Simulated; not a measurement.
# F on Pb(110): the work function

The potential energy of an electron, averaged over planes parallel to the surface, for a clean slab of Pb(110) and one with F on its upper face (PBE). Zero is each slab's Fermi level.

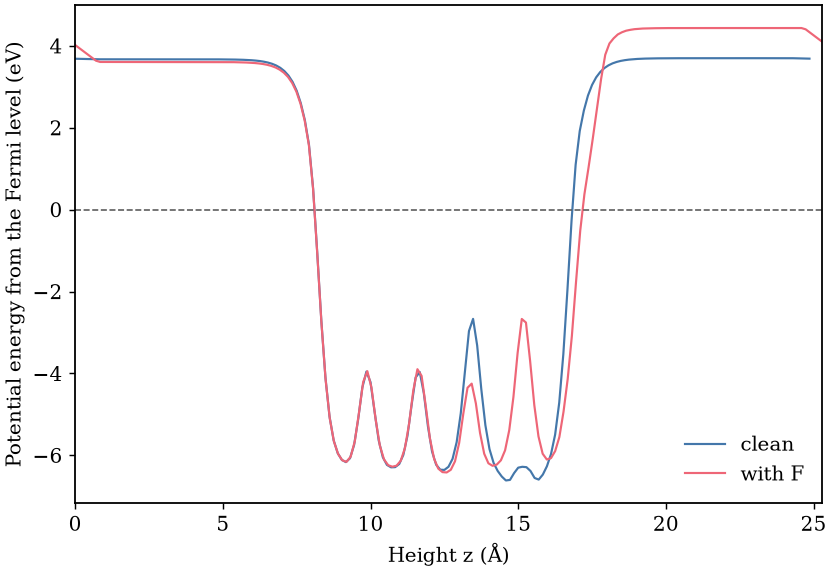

There is one F atom to 34.7 Å² of surface. F raises the work function of the covered face from 3.70 to 4.43 eV; the bare lower face of the same slab stays at 3.61 eV. A rise means that the layer carries a dipole with its negative end outwards, of 0.14 e Å for each adsorbate. The slopes at the cell's edges are the counter-step of the dipole correction.

Values given without a source come from calculations.

Run times and hardware (PBE, cutoff 420 eV), all on 4 threads of Arm Neoverse V1, shared host:

| run | formula | atoms | k-mesh | wall time |
| --- | --- | --- | --- | --- |
| relaxation of atoms | Pb | 5 | 6×9×1 | 26 s |
| relaxation of atoms and DOS | Pb10F | 22 | 3×5×1 | 8.8 min |
